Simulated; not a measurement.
# AlAs monolayer under uniaxial strain along a, the zigzag direction, with the width clamped, part 3 of 3

Wanted: the shifts of the zone-centre modes of AlAs monolayer with strain.

DFT PBEsol, scalar-relativistic, plane waves, PAW; PAW set soft_1.

So far, highest optical mode at the zone centre (no LO-TO term) (cm⁻¹): step 4 (zone-centre response at rest) 412; step 6 (strain 5 %) 390.

### Step 8. Modes of this member: uniaxial strain of -3 % along a, the zigzag direction, with the width clamped

The zone-centre modes follow for uniaxial strain of -3 % along a, the zigzag direction, with the width clamped.

File input.yaml:

```yaml
crystal:
  lattice:
    - [3.905625967, 0.0, 0.0]
    - [-1.9528129835, 3.4869807268, 0.0]
    - [0.0, 0.0, 24.7]
  atoms:
    - { symbol: Al, position: [0.3351601217, 0.6703202433, 0.4150673632] }
    - { symbol: As, position: [0.6648398783, 0.3296797567, 0.394649236] }
  periodic: [true, true, false]
kpoints:
  mp_grid: { grid: [9, 9, 1] }
hamiltonian:
  xc: pbesol
  pseudopotentials: { kind: paw, paw: { folder: soft_1 }, xc_functional: pbe }
scf:
  occupations: { method: fixed }
output:
  eigenvalues: true
phonons:
  method: dfpt
```

The run is started by

```console
dft run input.yaml --threads 4 --pin off --max-ram 16384MiB --backend cpu --events-out ev --progress --plain --runs-dir out
```

Numbers of over 12 decimals in the logs are rounded to 6 here.

Output:

```text
[...]
Crystal: 2 atoms, lattice volume = 336.385 Å³
Basis set: ecut = 420 eV, 6655 PW (Γ), exchange–correlation on 54×54×360 points (8 copies of the dense FFT grid, shifted against one another)
Bands: 13, of which v1, the nominal top of the filled ones, is band 9 counted from 1 (8 counted from 0)
Symmetry: 2 space group operations
k-points: 25 of 81 (time reversal used)
[...]
k-point 2: bands = [... 5 lower, -15.8407, -8.2972, -6.8107, -6.0099, -2.2115, -1.3795 (-1.3795°), 0.0860, 0.3792]
  k-point 24: bands = [... 5 lower, -15.1739, -9.6349, -7.6431, -5.9233, -2.4119, -0.3221 (-0.3221°), -0.1075, 0.8032]
  ° read free of the cell's end (the report's vacuum.weakly_bound_levels)
[...]
ASR residual: 1.752e-4 → 0.000e0 eV/Å²; symmetrization residual: 4.016e-6 eV/Å²
  ASR residual per site (eV/Å²): 6.81e-5 1.75e-4
  Γ frequencies (cm⁻¹): 0.00 0.00 0.00 154.08 423.84 424.56
[...]
[key lines of the parts left out:]
SCF converged after 10 iterations
Free energy (F): -5337.274019 eV
Fermi energy:    -5.250662 eV
```

Run time: 22 s. Hardware: 4 threads of Arm Neoverse V1, shared host; peak memory 0.88 GiB.

This step gave:

| Property | Result |
| --- | --- |
| sum-rule residual before enforcement | 1.75e-4 eV/Å² |
| highest optical mode at the zone centre (no LO-TO term) | 424.6 cm⁻¹ |
| lowest optical zone-centre mode | 154.1 cm⁻¹ |

Without the LO-TO term. Patterns of degenerate modes are one choice out of their space. Modes at Γ, with each element's share of the kinetic energy:

| mode | frequency (cm⁻¹) | symmetry | Al % | As % |
| --- | --- | --- | --- | --- |
| 1 | 0.0 | acoustic | 26 | 74 |
| 2 | 0.0 | acoustic | 26 | 74 |
| 3 | 0.0 | acoustic | 26 | 74 |
| 4 | 154.1 | A' | 74 | 26 |
| 5 | 423.8 | A'' | 74 | 26 |
| 6 | 424.6 | A' | 74 | 26 |

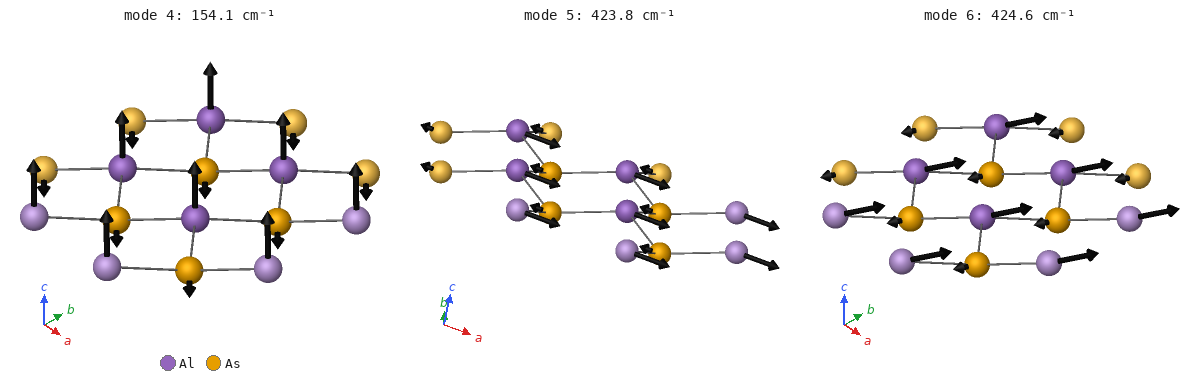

Displacement patterns of modes 4, 5 and 6 at Γ; arrows are exaggerated. 2×2×1 cells are drawn. Some periodic images of atoms are drawn too.

The lowest optical mode is real, 154 cm⁻¹, and the highest lies at 424.6 cm⁻¹.

Between step 4 and this run (strain -3 %) the value for the highest optical mode at the zone centre (no LO-TO term) moves from 412 cm⁻¹ to 425 cm⁻¹ (+3 %).

### Step 9. All members side by side

The members are set side by side, also those not shown above.

Energies are extrapolated to zero smearing, and E0 is that at rest; the cell is clamped and the atoms are relaxed. State of the crystal along the series:

```
strain (%)  E - E0 (meV/atom)  gap on mesh (eV)
        -3              10.54             2.101
        -2              4.666             2.014
        -1              1.164             1.913
         0                  0             1.803
         1              1.142             1.684
         2              4.552             1.558
         3              10.19             1.429
         4              18.01             1.298
         5              27.96             1.166
```

Optical modes are counted from below at rest and tracked from member to member by their patterns, and modes that stay within 0.3 cm⁻¹ of each other stand once; labels, where given, are those at rest, then, where named, those of the strained cell; the cell is clamped and the atoms are relaxed. Optical modes along the series:

```
strain (%)  optical mode 1 A1 to A' (cm⁻¹)  optical mode 2 E to A'' single part (cm⁻¹)  optical mode 3 E to A' single part (cm⁻¹)
        -3                           154.1                                       423.8                                      424.6
        -2                           145.8                                       420.7                                      420.6
        -1                           137.6                                       416.9                                      416.6
         0                           129.9                                       412.3                                      412.3
         1                             122                                       407.2                                      408.1
         2                           114.6                                       401.3                                      403.7
         3                           107.7                                       394.6                                      399.1
         4                           101.2                                       387.2                                      394.5
         5                           95.47                                       379.1                                      389.8
```

Value and slope at zero strain of a cubic (a lower polynomial where under five rows exist) through the rows within 2 % of rest. Slopes at rest:

```
                               mode  frequency (cm⁻¹)  shift per percent of strain (cm⁻¹)
            optical mode 1 A1 to A'             129.8                               -7.76
optical mode 2 E to A'' single part             412.4                               -4.88
 optical mode 3 E to A' single part             412.4                                -4.3
```

### Step 10. Summary of results

| Property | Result |
| --- | --- |
| members | 9 |
| highest optical mode at the zone centre (no LO-TO term), at rest | 412.3 cm⁻¹ |
| optical mode 1 A1 to A', shift per percent | -7.76 cm⁻¹ |
| optical mode 2 E to A'' single part, shift per percent | -4.88 cm⁻¹ |
| optical mode 3 E to A' single part, shift per percent | -4.30 cm⁻¹ |

In words: The strain lowers the symmetry: the level at 412.3 cm⁻¹ splits, into 379.1 and 389.8 cm⁻¹ at +5 %. The fastest shift in the table of slopes is -7.8 cm⁻¹ for each percent (optical mode 1 A1 to A'). The width is clamped, so the contraction across the strain that a free sheet shows is left out. These are harmonic frequencies at zero temperature: anharmonic shifts, linewidths and thermal expansion are left out. The starting cell was built on a prototype and not taken from a measurement. The PAW files were made for PBE; the program adapts parts of them to the functional of the run, but their partial waves stay those of PBE, an approximation that was not tested in this session. Only the zone centre was solved, so an instability at another wavevector cannot show here. In a sheet the LO-TO splitting vanishes at the zone centre, so no such term is missing here.

[Logs are printed without paths, hosts, clocks, repeated set-up lines and the standing remarks that a program may print on its own settings, such as how far it seeks lower states.]

[Hosts, paths, dates, database ids (printed as entryN), source tags and the programs' standing remarks are cut or masked in the printed files.]
